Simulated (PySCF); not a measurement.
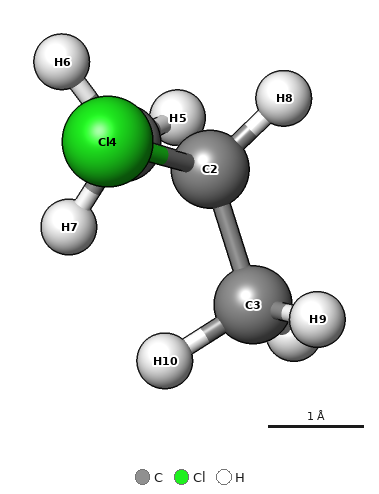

*The input geometry (ball-and-stick view, seen at a tilt; atoms are numbered from 1 in the order of the input).*

C₃H₇Cl: NMR shielding calculation

System: C₃H₇Cl (Propane, 2-chloro-), SMILES CC(C)Cl.
Method: GIAO PBE0/pcSseg-1 NMR shielding, non-relativistic, gas phase (PySCF 2.14.0).

The geometry comes from this level: GFN2-xTB, MD frame at 3900 fs, 250 K. Figures and captions count atoms from 1; the log counts them from 0 in places.

**The input**
```
{"job": {"kind": "nmr", "xc": "PBE0", "basis": "pcSseg-1", "pop": false}, "charge": 0, "multiplicity": 1}
C      0.566890    -0.262786    -1.548211
C      0.112319    -0.140170    -0.069480
C      1.267438    -0.503167     0.812051
Cl    -1.200641    -1.339149     0.030540
H      1.064727     0.658266    -1.886581
H     -0.269658    -0.373197    -2.217699
H      1.323412    -1.035375    -1.689732
H     -0.332412     0.826047     0.096268
H      0.958986    -0.358566     1.813572
H      1.432110    -1.587089     0.616968
H      2.176329     0.018331     0.613524
```

The first line tells a small driver script what to run in PySCF; the rest is the geometry in Å.

Machine: 1 CPU thread, shared host.

Launch command:
```bash
OMP_NUM_THREADS=1 python <driver script> task.json out
```

**What the program printed**
```
coarse grid: 9224 points
cycle   1  E = -578.3390687872  dE =  2.429e-01  |g| = 3.416e-01  |ddm| = 2.691e+00
cycle   2  E = -578.3398394755  dE = -7.707e-04  |g| = 3.572e-01  |ddm| = 6.106e-01
cycle   3  E = -578.3700994115  dE = -3.026e-02  |g| = 2.877e-02  |ddm| = 2.802e-01
cycle   4  E = -578.3702439490  dE = -1.445e-04  |g| = 1.619e-02  |ddm| = 3.803e-02
cycle   5  E = -578.3703040585  dE = -6.011e-05  |g| = 3.682e-03  |ddm| = 1.542e-02
cycle   6  E = -578.3703073855  dE = -3.327e-06  |g| = 1.132e-03  |ddm| = 5.283e-03
final grid: 82976 points
cycle   7  E = -578.3938066385  dE = -2.636e-05  |g| = 7.811e-03  |ddm| = 2.005e-02
cycle   8  E = -578.3937991312  dE =  7.507e-06  |g| = 9.384e-03  |ddm| = 1.350e-02
cycle   9  E = -578.3938213840  dE = -2.225e-05  |g| = 9.943e-04  |ddm| = 8.141e-03
cycle  10  E = -578.3938215823  dE = -1.982e-07  |g| = 2.078e-04  |ddm| = 1.141e-03
cycle  11  E = -578.3938215921  dE = -9.844e-09  |g| = 3.964e-05  |ddm| = 1.622e-04
cycle  12  E = -578.3938215925  dE = -3.437e-10  |g| = 9.998e-06  |ddm| = 4.667e-05
```

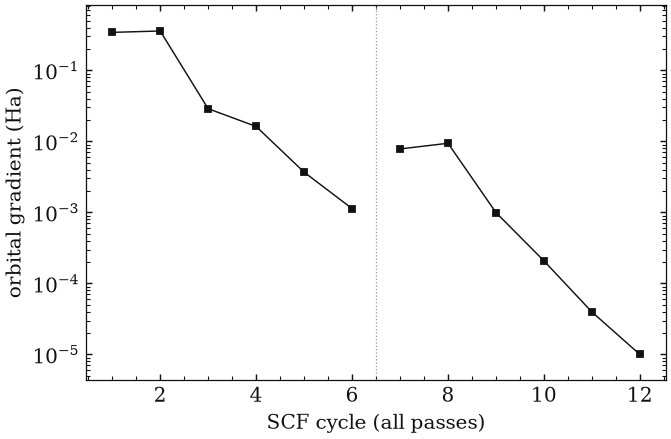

*Convergence of the self-consistent field: orbital gradient against the SCF cycle. The dotted line marks the change from a coarse to the final integration grid.*

The first 6 cycles use a coarse grid, the final grid takes over at cycle 7, and the field converges after 12 cycles in all.

```
converged SCF energy = -578.3938215925

GIAO shielding tensors (ppm)
atom      isotropic    diamagn.    paramagn.     s11        s22        s33       span
  0 C      151.818     247.614     -95.795    121.973    144.615    188.868     66.895
  1 C      133.112     243.772    -110.660    102.870    128.203    168.263     65.393
  2 C      159.411     247.260     -87.849    139.806    154.885    183.541     43.735
  3 Cl     726.444    1147.741    -421.297    512.012    626.657   1040.663    528.651
  4 H       29.969      29.673       0.296     26.150     26.801     36.956     10.805
  5 H       30.251      30.141       0.110     25.270     29.275     36.208     10.938
  6 H       30.126      29.910       0.216     27.188     28.622     34.569      7.382
  7 H       28.144      30.667      -2.523     23.900     26.528     34.003     10.103
  8 H       30.634      29.899       0.735     26.123     28.392     37.386     11.263
  9 H       29.844      29.085       0.760     26.206     29.246     34.080      7.874
 10 H       30.794      30.019       0.775     26.530     28.144     37.707     11.177
```

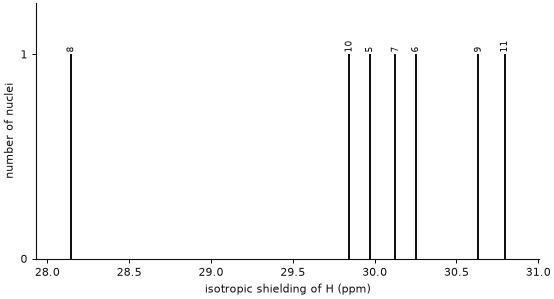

*Isotropic shieldings of the hydrogen nuclei in this fixed geometry, labelled by atom number; shielding grows to the right, so chemical shift grows to the left.*

The least shielded is H8 (28.1 ppm), the most shielded H11 (30.8 ppm).

**Key numbers**

- outcome: converged
- total energy: −578.393822 hartree
- HOMO: −8.17 eV
- LUMO: 1.00 eV
- dipole moment: 2.16 D
- isotropic shielding, C: 133.1 to 159.4 ppm
- isotropic shielding, Cl: 726.4 ppm
- isotropic shielding, H: 28.1 to 30.8 ppm
- wall time: 7.2 s
- peak memory: 0.52 GiB

Hardware: one thread of Arm Neoverse V1. The machine was shared with other jobs.
